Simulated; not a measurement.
# Structure factor of amorphous Zn₀.₆₇Hg₀.₃₃Te₀.₅₈Se₀.₄₂

Amorphous Zn₀.₆₇Hg₀.₃₃Te₀.₅₈Se₀.₄₂ at 6.46 g/cm³. 448 atoms were melted at 2500 K with the Stillinger–Weber potential of Zhou and co-workers (2013) and cooled to 700 K at 50 K/ps, then annealed at 1000 K for 20 ps; the structure is a snapshot at 700 K. The density was set from the start. S(Q) is worked out from the positions of all 448 atoms with the elements' neutron scattering lengths, for the wave vectors that fit the periodic cell.

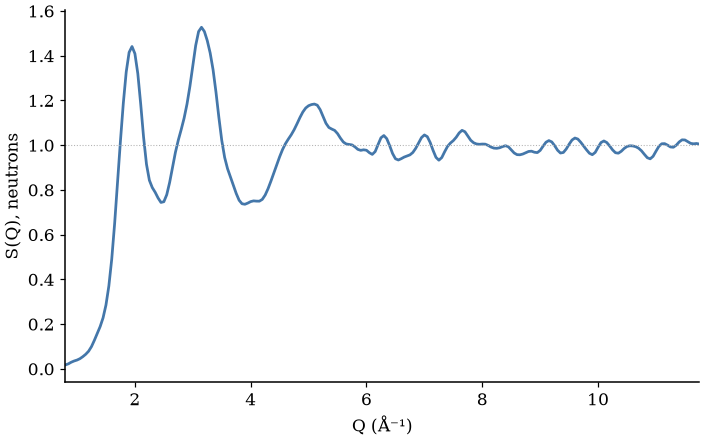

The first clear peak is at 2.0 Å⁻¹. A wave with that Q has a length of 2π/Q = 3.2 Å. Further peaks follow at 3.2 and 5.1 Å⁻¹. At large Q the curve swings about 1, in part with the noise that a single cell of this size brings.

Unless a measurement is named, the values are calculated.

The run (SCF and DOS, PBE, Zn151Hg73Te129Se95, 448 atoms, k-mesh 1×1×1, cutoff 420 eV) took 23 s on 1 × NVIDIA GB200 with 32 threads of Arm Neoverse V2, shared host.
